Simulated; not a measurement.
# TiHg2: structure types compared, part 3 of 4

2 trial structures of TiHg2 are relaxed, then compared.

DFT PBE, scalar-relativistic, plane waves, PAW.

## 6. A first look at the start (candidate B)

Input file input.yaml:

```yaml
crystal:
  lattice:
    - [0.0, 3.1633531805, 3.1633531805]
    - [3.1633531805, 0.0, 3.1633531805]
    - [3.1633531805, 3.1633531805, 0.0]
  atoms:
    - { symbol: Ti, position: [0.0, 0.0, 0.0] }
    - { symbol: Hg, position: [0.25, 0.25, 0.25] }
    - { symbol: Hg, position: [0.75, 0.75, 0.75] }
basis:
  ecutwfc: 420
kpoints:
  mp_grid: { grid: [6, 6, 6] }
hamiltonian:
  xc: pbe
scf:
  occupations: { method: gaussian, width: 0.1 }
  lower_state_search: "off"
output:
  forces: true
  stress: true
  eigenvalues: true
```

Run with:

```sh
$ dft run input.yaml --threads 1 --pin off --max-ram 2560MiB --backend cpu --events-out ev --progress --plain --runs-dir out
```

Output, shortened:

```text
Warning: RAYON_NUM_THREADS=1 ignored (pool sized by the plan → 1); use --threads N
[...]
Pseudopotentials: kind: paw
Pseudopotential: Ti, paw, valence charge 12, recommended cutoff 420 eV (normal), Ti.paw
Pseudopotential: Hg, paw, valence charge 20, recommended cutoff 420 eV (normal), Hg.paw
Functional definition: PBE
[...]
Crystal: 3 atoms, lattice volume = 63.310 Å³
[...]
Fermi energy:    14.998849 eV
[...]
--- Forces (eV/Å), atoms counted from 1 ---
  atom   1  Ti    -0.00000000     0.00000000     0.00000000
  atom   2  Hg    -0.00000000    -0.00000000     0.00000000
  atom   3  Hg     0.00000000    -0.00000000     0.00000000
[...]
--- Stress (GPa, compression-positive) ---
        7.970010       0.000000       0.000000
       -0.000000       7.970010       0.000000
        0.000000       0.000000       7.970010
  P = ⅓ Tr σ = 7.9700 GPa (79.700 kbar)
--- Band table (eV; the first three rows and the last of 16) ---
[...]
```

It took 2.1 s on 1 thread of Intel Xeon Platinum 8488C (Sapphire Rapids), shared host; peak memory 0.37 GiB.

The probe gives pressure 8.0 GPa, largest force 0.00 eV/Å, gap on this mesh none (metal). With stress or forces this large, a rough relaxation on a coarse mesh goes ahead of the careful one.

## 7. A loose first relaxation (candidate B)

input.yaml: that of step 6 with these lines changed.

```diff
@@ -22 +22,6 @@
   eigenvalues: true
+relax:
+  adjacent_minimum: "off"
+  f_tol: 0.04
+  max_steps: 70
+  cell: { stress_tol: 0.4 }
```

Run with:

```sh
$ dft run input.yaml --threads 1 --pin off --max-ram 2560MiB --backend cpu --events-out ev --progress --plain --runs-dir out
```

Output:

```text
Warning: RAYON_NUM_THREADS=1 ignored (pool sized by the plan → 1); use --threads N
Engine: dft, x86_64-unknown-linux-gnu
Pseudopotentials: kind: paw
Pseudopotential: Ti, paw, valence charge 12, recommended cutoff 420 eV (normal), Ti.paw
Pseudopotential: Hg, paw, valence charge 20, recommended cutoff 420 eV (normal), Hg.paw
Functional definition: PBE
  parameter kappa = 0.804
  parameter beta = 0.06672455060314922
  exchange = pbe_x(kappa = kappa, mu = beta*pi^2/3)
  correlation = pbe_c(beta = beta)
Crystal: 3 atoms, lattice volume = 63.310 Å³
Basis set: ecut = 420 eV, 1243 PW (Γ), exchange–correlation on 60×60×60 points (8 copies of the dense FFT grid, shifted against one another)
Bands: 32, of which v1, the nominal top of the filled ones, is band 26 counted from 1 (25 counted from 0)
Symmetry: 48 space group operations
Space group: Fm-3m (ITA 225), of the structure as read, at distance tolerance 4.0e-5 Å
k-points: 16 of 216
Non-local potential: Ti, projectors of the file, l = 0: 3, l = 1: 2, l = 2: 3, l = 3: 1
Non-local potential: Hg, projectors of the file, l = 0: 3, l = 1: 2, l = 2: 2, l = 3: 1
PAW form: soft (Blöchl's): semilocal exchange-correlation on the pseudo side does not see the compensation charge
PAW one-centre angular grid: Ti, 590 points (default); XC on 64 Gauss nodes
PAW one-centre angular grid: Hg, 590 points (default); XC on 64 Gauss nodes
Initial density: superposition of atomic densities (neutral atoms: chi_scale 0, normalization atom), corrected by the library's trained network
Initial wavefunctions: pseudopotential atomic-orbital guess
Functional: x = pbe(κ = 0.804, μ = 0.2195149727645171), c = pbe(β = 0.06672455060314922)
SCF iter   1: F=—  HF=-30125.601774 eV  |F-HF|=—  |Δ(HF+E_count)|=         —  Δρ=2.02e-3  dr2=2.88e-3  ethr=1.77e-3  ⟨swp⟩=5.1  Hψ=1732  notcnv=0
preconditioner: auto → LDOS  [metal: Δε(μ)=0.085 eV  Ē_g=8.370 eV  σ=0.100 eV  W_gap=0.41  n_scr=14 (ndim 8)  ℏωp=24.7 eV  f_vac=0.035  D(μ)=1.76/eV (n_scr^D=14)  β→1.0]
SCF iter   2: F=—  HF=-30125.603072 eV  |F-HF|=—  |Δ(HF+E_count)|=   1.30e-3  Δρ=6.83e-4  dr2=2.31e-4  ethr=5.55e-6  ⟨swp⟩=2.0  Hψ=857  notcnv=0
SCF iter   3: F=—  HF=-30125.603092 eV  |F-HF|=—  |Δ(HF+E_count)|=   1.99e-5  Δρ=4.47e-4  dr2=1.12e-4  ethr=4.44e-7  ⟨swp⟩=2.0  Hψ=883  notcnv=0
SCF iter   4: F=—  HF=-30125.603061 eV  |F-HF|=—  |Δ(HF+E_count)|=   3.16e-5  Δρ=1.23e-4  dr2=8.93e-6  ethr=2.16e-7  ⟨swp⟩=2.0  Hψ=657  notcnv=0
SCF iter   5: F=—  HF=-30125.603056 eV  |F-HF|=—  |Δ(HF+E_count)|=   4.73e-6  Δρ=2.30e-5  dr2=2.86e-7  ethr=1.72e-8  ⟨swp⟩=2.0  Hψ=713  notcnv=0
SCF iter   6: F=-30125.603056 eV  HF=-30125.603056 eV  |F-HF|=3.31e-9  |Δ(HF+E_count)|=   5.48e-8  Δρ=3.11e-6  dr2=6.37e-9  ethr=1.92e-10  ⟨swp⟩=7.6  Hψ=1865  notcnv=0
SCF 1 converged in 6 iterations: F = -30125.603056 eV  dr2 = 6.37e-9
relax step   1: F+E_penalty+E_count = -30125.60305592 eV  Δ(F+E_penalty+E_count) = +0.000e0 eV  max|allowed force component| = 2.313e-17 eV/Å  Δτ_max = 0.0000 Å  P = +7.970 GPa  Ω = 63.310 Å³  (6 SCF iters, dr2 threshold 1.00e-7 eV, accepted)
Crystal: 3 atoms, lattice volume = 72.854 Å³
Basis set: ecut = 420 eV, 1411 PW (Γ), exchange–correlation on 60×60×60 points (8 copies of the dense FFT grid, shifted against one another)
Initial density: handed on by an earlier stage of this run
Initial wavefunctions: those handed on with the density
iter 1 solved again at ethr=1.32e-3 eV; its pass at ethr=3.10e-3 eV (dr2=6.86e-1 eV) is discarded
SCF iter   1: F=—  HF=-30125.821401 eV  |F-HF|=—  |Δ(HF+E_count)|=         —  Δρ=2.11e-2  dr2=6.91e-1  ethr=1.32e-3  ⟨swp⟩=1.0  Hψ=2343  notcnv=0
preconditioner: auto → LDOS  [insulator: Δε(μ)=0.151 eV  Ē_g=8.075 eV  σ=0.100 eV  W_gap=0.58  n_scr=14 (ndim 8)  ℏωp=23.0 eV  f_vac=0.054  D(μ)=2.06/eV (n_scr^D=14)  ε∞_Penn≈9.1  β→1.0]
SCF iter   2: F=—  HF=-30125.742390 eV  |F-HF|=—  |Δ(HF+E_count)|=   7.90e-2  Δρ=1.49e-2  dr2=1.77e-1  ethr=1.32e-3  ⟨swp⟩=2.1  Hψ=833  notcnv=0
SCF iter   3: F=—  HF=-30125.710165 eV  |F-HF|=—  |Δ(HF+E_count)|=   3.22e-2  Δρ=3.49e-3  dr2=1.14e-2  ethr=3.40e-4  ⟨swp⟩=2.0  Hψ=942  notcnv=0  defer=20
SCF iter   4: F=—  HF=-30125.707310 eV  |F-HF|=—  |Δ(HF+E_count)|=   2.85e-3  Δρ=5.21e-4  dr2=2.48e-4  ethr=2.19e-5  ⟨swp⟩=2.1  Hψ=742  notcnv=0  defer=20
SCF iter   5: F=—  HF=-30125.707338 eV  |F-HF|=—  |Δ(HF+E_count)|=   2.77e-5  Δρ=1.48e-4  dr2=1.35e-5  ethr=4.77e-7  ⟨swp⟩=2.1  Hψ=592  notcnv=0  defer=20
SCF iter   6: F=—  HF=-30125.707340 eV  |F-HF|=—  |Δ(HF+E_count)|=   2.09e-6  Δρ=3.09e-5  dr2=6.46e-7  ethr=2.59e-8  ⟨swp⟩=2.3  Hψ=737  notcnv=0  defer=20
SCF iter   7: F=-30125.707340 eV  HF=-30125.707340 eV  |F-HF|=1.01e-9  |Δ(HF+E_count)|=   1.57e-7  Δρ=2.49e-6  dr2=3.76e-9  ethr=5.77e-10  ⟨swp⟩=7.9  Hψ=2013  notcnv=0
SCF 2 converged in 7 iterations: F = -30125.707340 eV  dr2 = 3.76e-9
relax step   2: F+E_penalty+E_count = -30125.70734022 eV  Δ(F+E_penalty+E_count) = -1.043e-1 eV  max|allowed force component| = 5.628e-17 eV/Å  Δτ_max = 0.0000 Å  P = -2.852 GPa  Ω = 72.854 Å³  energy of the carried Pulay correction = -2.558e-3 eV  (7 SCF iters, dr2 threshold 3.00e-7 eV, accepted)
Crystal: 3 atoms, lattice volume = 70.071 Å³
Basis set: ecut = 420 eV, 1363 PW (Γ), exchange–correlation on 60×60×60 points (8 copies of the dense FFT grid, shifted against one another)
iter 1 solved again at ethr=7.99e-5 eV; its pass at ethr=3.10e-3 eV (dr2=4.16e-2 eV) is discarded
SCF iter   1: F=—  HF=-30125.745737 eV  |F-HF|=—  |Δ(HF+E_count)|=         —  Δρ=5.34e-3  dr2=4.16e-2  ethr=7.99e-5  ⟨swp⟩=1.0  Hψ=2222  notcnv=0
preconditioner: auto → LDOS  [insulator: Δε(μ)=0.145 eV  Ē_g=7.759 eV  σ=0.100 eV  W_gap=0.60  n_scr=14 (ndim 8)  ℏωp=23.5 eV  f_vac=0.046  D(μ)=2.52/eV (n_scr^D=14)  ε∞_Penn≈10.2  β→1.0]
SCF iter   2: F=—  HF=-30125.739975 eV  |F-HF|=—  |Δ(HF+E_count)|=   5.76e-3  Δρ=2.87e-3  dr2=5.01e-3  ethr=7.99e-5  ⟨swp⟩=2.0  Hψ=731  notcnv=0
SCF iter   3: F=—  HF=-30125.738942 eV  |F-HF|=—  |Δ(HF+E_count)|=   1.03e-3  Δρ=1.02e-3  dr2=7.32e-4  ethr=9.63e-6  ⟨swp⟩=2.1  Hψ=950  notcnv=0
SCF iter   4: F=—  HF=-30125.738708 eV  |F-HF|=—  |Δ(HF+E_count)|=   2.34e-4  Δρ=1.85e-4  dr2=3.13e-5  ethr=1.41e-6  ⟨swp⟩=2.0  Hψ=722  notcnv=0
SCF iter   5: F=—  HF=-30125.738718 eV  |F-HF|=—  |Δ(HF+E_count)|=   9.86e-6  Δρ=2.89e-5  dr2=3.33e-7  ethr=6.03e-8  ⟨swp⟩=2.0  Hψ=703  notcnv=0
SCF iter   6: F=-30125.738718 eV  HF=-30125.738718 eV  |F-HF|=3.32e-9  |Δ(HF+E_count)|=   1.87e-7  Δρ=3.89e-6  dr2=5.52e-9  ethr=5.77e-10  ⟨swp⟩=6.6  Hψ=1979  notcnv=0
SCF 3 converged in 6 iterations: F = -30125.738718 eV  dr2 = 5.52e-9
relax step   3: F+E_penalty+E_count = -30125.73871809 eV  Δ(F+E_penalty+E_count) = -3.138e-2 eV  max|allowed force component| = 8.404e-17 eV/Å  Δτ_max = 0.0000 Å  P = -0.586 GPa  Ω = 70.071 Å³  energy of the carried Pulay correction = -1.850e-3 eV  (6 SCF iters, dr2 threshold 3.00e-7 eV, accepted)
Crystal: 3 atoms, lattice volume = 69.386 Å³
iter 1 solved again at ethr=4.89e-6 eV; its pass at ethr=3.10e-3 eV (dr2=2.54e-3 eV) is discarded
SCF iter   1: F=—  HF=-30125.740506 eV  |F-HF|=—  |Δ(HF+E_count)|=         —  Δρ=1.41e-3  dr2=2.85e-3  ethr=4.89e-6  ⟨swp⟩=2.0  Hψ=2025  notcnv=0
preconditioner: auto → LDOS  [insulator: Δε(μ)=0.160 eV  Ē_g=7.877 eV  σ=0.100 eV  W_gap=0.61  n_scr=14 (ndim 8)  ℏωp=23.6 eV  f_vac=0.046  D(μ)=2.29/eV (n_scr^D=14)  ε∞_Penn≈10.0  β→1.0]
SCF iter   2: F=—  HF=-30125.740123 eV  |F-HF|=—  |Δ(HF+E_count)|=   3.84e-4  Δρ=7.90e-4  dr2=4.09e-4  ethr=4.89e-6  ⟨swp⟩=2.0  Hψ=733  notcnv=0
SCF iter   3: F=—  HF=-30125.740040 eV  |F-HF|=—  |Δ(HF+E_count)|=   8.24e-5  Δρ=2.41e-4  dr2=4.20e-5  ethr=7.86e-7  ⟨swp⟩=2.0  Hψ=887  notcnv=0
SCF iter   4: F=—  HF=-30125.740027 eV  |F-HF|=—  |Δ(HF+E_count)|=   1.33e-5  Δρ=4.21e-5  dr2=1.63e-6  ethr=8.08e-8  ⟨swp⟩=2.1  Hψ=711  notcnv=0
SCF iter   5: F=-30125.740027 eV  HF=-30125.740027 eV  |F-HF|=3.22e-9  |Δ(HF+E_count)|=   4.45e-8  Δρ=7.48e-6  dr2=2.21e-8  ethr=5.77e-10  ⟨swp⟩=5.1  Hψ=1977  notcnv=0
SCF 4 converged in 5 iterations: F = -30125.740027 eV  dr2 = 2.21e-8
relax step   4: F+E_penalty+E_count = -30125.74002707 eV  Δ(F+E_penalty+E_count) = -1.309e-3 eV  max|allowed force component| = 1.419e-16 eV/Å  Δτ_max = 0.0000 Å  P = +0.064 GPa  Ω = 69.386 Å³  energy of the carried Pulay correction = -1.671e-3 eV  (5 SCF iters, dr2 threshold 3.00e-7 eV, accepted)
Basis set: ecut = 420 eV, 1363 PW (Γ), exchange–correlation on 64×64×64 points (8 copies of the dense FFT grid, shifted against one another)
Initial wavefunctions: pseudopotential atomic-orbital guess (no wavefunctions were taken with the density)
iter 1 solved again at ethr=5.50e-8 eV; its pass at ethr=3.10e-3 eV (dr2=2.86e-5 eV) is discarded
SCF iter   1: F=—  HF=-30125.740276 eV  |F-HF|=—  |Δ(HF+E_count)|=         —  Δρ=4.69e-4  dr2=6.89e-6  ethr=5.50e-8  ⟨swp⟩=3.2  Hψ=3047  notcnv=0
preconditioner: auto → LDOS  [insulator: Δε(μ)=0.160 eV  Ē_g=7.903 eV  σ=0.100 eV  W_gap=0.60  n_scr=14 (ndim 8)  ℏωp=23.6 eV  f_vac=0.046  D(μ)=2.25/eV (n_scr^D=14)  ε∞_Penn≈9.9  β→1.0]
SCF iter   2: F=—  HF=-30125.741486 eV  |F-HF|=—  |Δ(HF+E_count)|=   1.21e-3  Δρ=5.32e-5  dr2=1.99e-6  ethr=1.32e-8  ⟨swp⟩=2.0  Hψ=925  notcnv=0
SCF iter   3: F=—  HF=-30125.741488 eV  |F-HF|=—  |Δ(HF+E_count)|=   2.17e-6  Δρ=2.19e-5  dr2=2.98e-7  ethr=3.83e-9  ⟨swp⟩=2.2  Hψ=882  notcnv=0
SCF iter   4: F=—  HF=-30125.741488 eV  |F-HF|=—  |Δ(HF+E_count)|=   1.49e-7  Δρ=3.83e-6  dr2=8.45e-9  ethr=5.73e-10  ⟨swp⟩=2.1  Hψ=835  notcnv=0
SCF iter   5: F=—  HF=-30125.741488 eV  |F-HF|=—  |Δ(HF+E_count)|=   8.25e-9  Δρ=1.83e-6  dr2=3.40e-9  ethr=3.69e-12  ⟨swp⟩=4.1  Hψ=1647  notcnv=0
SCF iter   6: F=-30125.741488 eV  HF=-30125.741488 eV  |F-HF|=3.27e-11  |Δ(HF+E_count)|=  2.18e-10  Δρ=2.19e-7  dr2=2.39e-11  ethr=3.69e-12  ⟨swp⟩=4.0  Hψ=1358  notcnv=0
SCF 5 converged in 6 iterations: F = -30125.741488 eV  dr2 = 2.39e-11
relax step   5: F+E_penalty+E_count = -30125.74148842 eV  Δ(F+E_penalty+E_count) = -1.461e-3 eV  max|allowed force component| = 1.311e-16 eV/Å  Δτ_max = 0.0000 Å  P = +0.057 GPa  Ω = 69.386 Å³  stress off target by 5.67e-2 GPa  SCF on the basis re-selected at this cell (its energy is not comparable with the rows above)  (6 SCF iters)
basis re-selected at this cell: Δ(F+E_penalty+E_count) = -1.461e-3 eV, ΔP = -0.007 GPa vs the last step (what re-selecting the basis moved, of the pressure what is left beyond the Pulay correction that the steps carried, after the strain that the cell walked since its last selection, with what the two solves' SCF thresholds leave and, on support functions, any second-order correction that the steps lacked; it is no measure of the basis error at this ecutwfc). The dense FFT grid was sized anew with the basis: this SCF ran on 32×32×32 points, the steps before it on 30×30×30, so part of this shift can come from that change (see relax.cell in the input reference). This SCF's stress stands 5.67e-2 GPa from its target on what of the cell is left free (relax.cell.stress_tol is 4.00e-1 GPa) and its largest allowed force component is 1.31e-16 eV/Å (relax.f_tol is 4.00e-2 eV/Å): within both
SCF converged after 6 iterations
Free energy (F): -30125.741488 eV
Harris-Foulkes:  -30125.741488 eV  (|F-HF|=3.27e-11)
Internal energy: -30125.730234 eV  (E = F + TS)
E sigma→0 (E₀):  -30125.735861 eV
Entropy (-TS):   -0.011254 eV (-3.751 meV/atom)
Fermi energy:    13.318740 eV
--- Per-component energies (eV) ---
  E_band       = -1016.145238
  E_kinetic    = 1478.904124
  E_local      = -6437.360366  (includes V_loc(G=0)·N_el)
  E_nonlocal   = 149.930822
  E_hartree    = 2745.703170
  E_xc         = -539.226302
  E_vxc        = -647.825214  (∫ρ·V_xc dr)
  E_paw        = -20934.459559  (= ΣΔE_a)
  E_vpaw       = -1051.202725  (= ΣTr[D̂ρ^β])
  E_aug_tail   = 0.001986  (compensation charges beyond the density's cutoff)
  E_ewald      = -6589.224109
  E_smearing   = -0.011254  (= −TS)
  E_closure    = 0.000000  (closes the sum)
  Σ components = -30125.741488   (vs F -30125.741488, Δ=0.00e0)
--- Forces (eV/Å), atoms counted from 1 ---
  atom   1  Ti    -0.00000000    -0.00000000    -0.00000000
  atom   2  Hg     0.00000000     0.00000000     0.00000000
  atom   3  Hg    -0.00000000    -0.00000000    -0.00000000
  max |Σ_I F_I| component: 6.48e-17 eV/Å
--- Stress (GPa, compression-positive) ---
        0.056747      -0.000000      -0.000000
       -0.000000       0.056747      -0.000000
       -0.000000      -0.000000       0.056747
  P = ⅓ Tr σ = 0.0567 GPa (0.567 kbar)
--- Band table (eV; the first three rows and the last of 16) ---
  k-point 0: bands = ["-101.9476", "-101.9467", "-50.3711", "-50.3711", "-50.3711", "-50.3578", "-50.3578", "-50.3578", "-44.1458", "-20.4198", "-20.4198", "-20.4198", "4.9364", "5.3267", "5.3267", "5.6685", "5.6685", "5.6685", "6.5675", "6.5675", "6.5675", "7.1620", "7.1620", "12.4981", "12.4981", "12.4981", "14.2421", "14.2421", "14.5495", "19.1251", "19.1251", "19.1251"]
  k-point 1: bands = ["-101.9475", "-101.9468", "-50.3702", "-50.3702", "-50.3702", "-50.3588", "-50.3587", "-50.3587", "-44.1456", "-20.4207", "-20.4198", "-20.4198", "5.2479", "5.4277", "5.4277", "5.6937", "5.7301", "5.7301", "6.5118", "6.5118", "6.5525", "7.0004", "7.0004", "11.3170", "12.7003", "12.7003", "14.1526", "14.1526", "15.3735", "17.5500", "18.4545", "18.4545"]
  k-point 2: bands = ["-101.9474", "-101.9469", "-50.3679", "-50.3678", "-50.3678", "-50.3614", "-50.3612", "-50.3612", "-44.1452", "-20.4225", "-20.4197", "-20.4197", "5.7102", "5.7102", "5.7132", "5.8974", "5.8974", "6.0624", "6.3520", "6.3520", "6.6147", "6.6147", "6.6364", "9.5767", "13.0560", "13.0560", "14.0863", "14.0863", "14.7627", "17.5038", "17.5166", "17.5166"]
  k-point 15: bands = ["-101.9472", "-101.9471", "-50.3735", "-50.3727", "-50.3684", "-50.3606", "-50.3564", "-50.3559", "-44.1448", "-20.4232", "-20.4209", "-20.4198", "5.5574", "5.5659", "5.5782", "5.9904", "5.9970", "6.1728", "6.2194", "6.2457", "6.5600", "6.7728", "9.2581", "9.7946", "10.9677", "12.2947", "13.9186", "14.0689", "14.0957", "14.1635", "14.8782", "17.8660"]
--- Relaxed structure (4 steps of the walk, 4 accepted, 1 SCFs on fresh bases) ---
  F+E_penalty+E_count = -30125.74148842 eV   max|allowed force component| = 1.311e-16 eV/Å   (the final SCF, on the basis selected at the relaxed cell)
  cell:  # Å, volume = 69.3860 Å³
    - [-1.3088736909500544e-33, 3.2614746798947545, 3.2614746798947545]
    - [3.2614746798947545, 1.1464587074015077e-33, 3.2614746798947545]
    - [3.2614746798947545, 3.2614746798947545, 1.519057787306998e-33]
  atoms:
    - { symbol: Ti, position: [1.299514683283177e-33, -1.2585035240563788e-33, -7.700690735743288e-34] }
    - { symbol: Hg, position: [0.24999999999999997, 0.24999999999999997, 0.24999999999999997] }
    - { symbol: Hg, position: [0.75, 0.75, 0.75] }
```

Wall time 13 s (1 thread of Intel Xeon Platinum 8488C (Sapphire Rapids), shared host); peak memory 0.41 GiB.

The steps of the relaxation:

| step | E - E(step 1) (eV/cell) | largest force component (eV/Å) | pressure (GPa) | volume (Å³) |
| --- | --- | --- | --- | --- |
| 1 | 0.0000 | 0.0000 | 7.97 | 63.31 |
| 2 | -0.1043 | 0.0000 | -2.85 | 72.85 |
| 3 | -0.1357 | 0.0000 | -0.59 | 70.07 |
| 4 | -0.1370 | 0.0000 | 0.06 | 69.39 |
| 5 | -0.1384 | 0.0000 | 0.06 | 69.39 |

Step 1 is the start. Step 5 repeats the geometry before it on a plane-wave basis chosen anew for that cell, so its energy need not be comparable with the rows above.

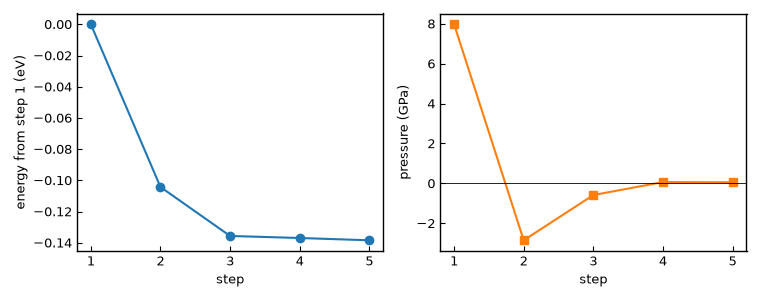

Energy and pressure along the relaxation.

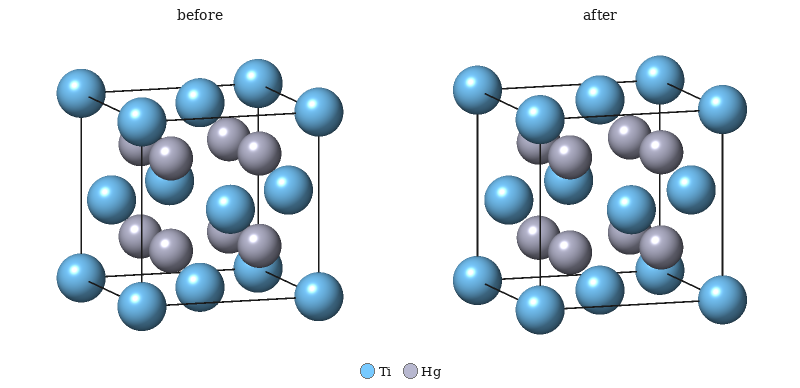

The structure before (left) and after (right) the relaxation, drawn at the same scale.

Lengths and angles in the start's conventional setting:

|  | before | after | change |
| --- | --- | --- | --- |
| a (Å) | 6.327 | 6.523 | +3.1 % |
| b (Å) | 6.327 | 6.523 | +3.1 % |
| c (Å) | 6.327 | 6.523 | +3.1 % |
| volume (Å³/atom) | 21.10 | 23.13 | +9.6 % |
| shortest distance (Å) | 2.740 | 2.825 | +3.1 % |
| space group (0.01 Å) | Fm-3m | Fm-3m | same |

Forces and stress were held to the start's 48 operations: a distortion of lower symmetry was not tested.

## 8. Relaxing cell and atoms (candidate B)

Input file input.yaml:

```yaml
crystal:
  lattice:
    - [0.0, 3.2614746799, 3.2614746799]
    - [3.2614746799, 0.0, 3.2614746799]
    - [3.2614746799, 3.2614746799, 0.0]
  atoms:
    - { symbol: Ti, position: [0.0, 0.0, 0.0] }
    - { symbol: Hg, position: [0.25, 0.25, 0.25] }
    - { symbol: Hg, position: [0.75, 0.75, 0.75] }
basis:
  ecutwfc: 420
kpoints:
  mp_grid: { grid: [12, 12, 12] }
hamiltonian:
  xc: pbe
scf:
  occupations: { method: gaussian, width: 0.1 }
output:
  forces: true
  stress: true
  eigenvalues: true
relax:
  adjacent_minimum: "off"
  f_tol: 0.01
  max_steps: 80
  cell: { stress_tol: 0.05 }
```

Run with:

```sh
$ dft run input.yaml --threads 1 --pin off --max-ram 2560MiB --backend cpu --events-out ev --progress --plain --runs-dir out
```

Output, shortened:

```text
Warning: RAYON_NUM_THREADS=1 ignored (pool sized by the plan → 1); use --threads N
[...]
Pseudopotentials: kind: paw
Pseudopotential: Ti, paw, valence charge 12, recommended cutoff 420 eV (normal), Ti.paw
Pseudopotential: Hg, paw, valence charge 20, recommended cutoff 420 eV (normal), Hg.paw
Functional definition: PBE
[...]
Crystal: 3 atoms, lattice volume = 69.386 Å³
[...]
--- Relaxed structure (1 steps of the walk, 1 accepted, 1 SCFs on fresh bases) ---
  F+E_penalty+E_count = -30125.74026632 eV   max|allowed force component| = 1.388e-17 eV/Å   (the final SCF, on the basis selected at the relaxed cell)
  cell:  # Å, volume = 69.3860 Å³
    - [0.0, 3.2614746799, 3.2614746799]
    - [3.2614746799, 0.0, 3.2614746799]
    - [3.2614746799, 3.2614746799, 0.0]
  atoms:
    - { symbol: Ti, position: [0.0, 0.0, 0.0] }
    - { symbol: Hg, position: [0.25, 0.25, 0.25] }
    - { symbol: Hg, position: [0.7499999999999999, 0.7499999999999999, 0.7499999999999999] }
```

It took 16 s on 1 thread of Intel Xeon Platinum 8488C (Sapphire Rapids), shared host; peak memory 0.47 GiB.

Step by step:

| step | E - E(step 1) (eV/cell) | largest force component (eV/Å) | pressure (GPa) | volume (Å³) |
| --- | --- | --- | --- | --- |
| 1 | 0.0000 | 0.0000 | 0.04 | 69.39 |
| 2 | 0.0000 | 0.0000 | 0.04 | 69.39 |

Step 1 is the start. Step 2 repeats the geometry before it on a plane-wave basis chosen anew for that cell, so its energy need not be comparable with the rows above.

Lengths and angles in the start's conventional setting:

|  | before | after | change |
| --- | --- | --- | --- |
| a (Å) | 6.523 | 6.523 | 0.0 % |
| b (Å) | 6.523 | 6.523 | 0.0 % |
| c (Å) | 6.523 | 6.523 | 0.0 % |
| volume (Å³/atom) | 23.13 | 23.13 | 0.0 % |
| shortest distance (Å) | 2.825 | 2.825 | 0.0 % |
| space group (0.01 Å) | Fm-3m | Fm-3m | same |

The run keeps the 48 symmetry operations of the start, so it could not have lowered the symmetry.

[end of part 3 of 4]
